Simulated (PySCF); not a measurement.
# MP2/STO-3G run of SiH2Cl2 (SiCl2H2)

Aim: the vertical ionisation energy of SiH2Cl2 (SiCl2H2) at MP2/STO-3G, from 2 runs. Input form: a Python script.

The results are computed with PySCF 2.14.0.

5 further runs of the same task are left out: 5 set aside as unsound or not needed.

## (1) Starting point

The species is SiH2Cl2 (5 atoms), meant as a singlet with charge 0. As SMILES, `[H][Si]([H])(Cl)Cl`. Geometry: relaxed at GFN2-xTB.

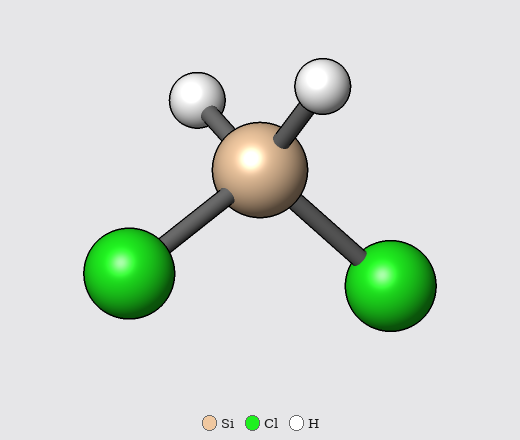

Viewed from a chosen angle; silicon light orange, chlorine green, hydrogen white.

## (2) The energy at MP2/STO-3G

File input.py:

```python
from pyscf import gto, scf, mp

molecule = gto.M(
    atom='''
Si  -0.114410   0.000100  -0.080100
Cl  -0.106910  -0.020950   1.929170
Cl   1.776060   0.014740  -0.761640
H   -0.781060   1.211900  -0.531030
H   -0.773670  -1.205780  -0.556400
''',
    spin=0,
    verbose=3,
    max_memory=1860,
    basis='sto-3g',
)

mf = scf.RHF(molecule)
mf.conv_tol = 1e-10
mf.kernel()
if not mf.converged:
    mf = mf.newton().run(mf.mo_coeff, mf.mo_occ)

pt = mp.MP2(mf, frozen=15).run()
e_tot = pt.e_tot
print(f'total energy: {e_tot:.8f} hartree')
```

Run with:

```
$ OMP_NUM_THREADS=1 python input.py
```

What it wrote:

```text
converged SCF energy = -1196.02648591279
E(RMP2) = -1196.07062398517  E_corr = -0.0441380723783654
E(SCS-RMP2) = -1196.07648935978  E_corr = -0.0500034469839919
total energy: -1196.07062399 hartree
```

Run time: 0.85 s. Hardware: 1 thread of Arm Neoverse V1, shared host; peak memory 0.12 GiB.

## (3) The doublet cation

File geometry.xyz:

```xyz
5
Cl2H2Si
Si    -0.114410     0.000100    -0.080100
Cl    -0.106910    -0.020950     1.929170
Cl     1.776060     0.014740    -0.761640
H     -0.781060     1.211900    -0.531030
H     -0.773670    -1.205780    -0.556400
```

File input.py:

```python
from pyscf import gto, scf, mp

mol = gto.M(
    atom='geometry.xyz',
    max_memory=1860,
    basis='sto-3g',
    spin=1,
    verbose=3,
    charge=1,
)

mf = scf.UHF(mol)
mf.conv_tol = 1e-10
mf.kernel()
if not mf.converged:
    mf = mf.newton().run(mf.mo_coeff, mf.mo_occ)

pt = mp.MP2(mf, frozen=15).run()
energy = pt.e_tot
print('E = %.10f Eh' % energy)
```

Run with:

```
$ OMP_NUM_THREADS=1 python input.py
```

What it wrote:

```text
converged SCF energy = -1195.6375674301  <S^2> = 0.76203573  2S+1 = 2.0119997
E(UMP2) = -1195.70207032666  E_corr = -0.0645028965580779
E(SCS-UMP2) = -1195.70372577481  E_corr = -0.066158344713517
E = -1195.7020703267 Eh
```

It took 0.93 s on 1 thread of Arm Neoverse V1, shared host; peak memory 0.12 GiB.

## (4) What came out

Level: MP2/STO-3G, 15 core orbitals frozen.

| quantity | value |
| --- | --- |
| singlet SiH2Cl2: total energy | -1196.07062 Eh |
| singlet SiH2Cl2: dipole moment (Hartree–Fock density) | 2.89 D |
| singlet SiH2Cl2: HOMO energy (Hartree–Fock orbitals) | -10.75 eV |
| singlet SiH2Cl2: LUMO energy (Hartree–Fock orbitals) | 8.53 eV |
| singlet SiH2Cl2: HOMO–LUMO gap (Hartree–Fock orbitals) | 19.27 eV |
| singlet SiH2Cl2: correlation energy (15 core orbitals frozen) | -44.1 mEh |
| doublet cation: total energy | -1195.70207 Eh |
| doublet cation: HOMO energy (Hartree–Fock orbitals) (highest over α and β) | -15.43 eV |
| doublet cation: LUMO energy (Hartree–Fock orbitals) (lowest over α and β) | -10.41 eV |
| doublet cation: correlation energy (15 core orbitals frozen) | -64.5 mEh |
| doublet cation: ⟨S²⟩ of the reference determinant | 0.762 |
| vertical ionisation energy (to the doublet cation) | 10.029 eV |

What this shows: Removing an electron at fixed nuclei costs 10.03 eV (231 kcal/mol). In a minimal basis such a difference can be off by several eV, whatever the method. Mulliken charges (singlet SiH2Cl2) of the mean-field density run from -0.36 on Cl2 to +0.91 on Si1. Mulliken charges (doublet cation) of the mean-field density run from -0.01 on Cl2 to +0.92 on Si1.
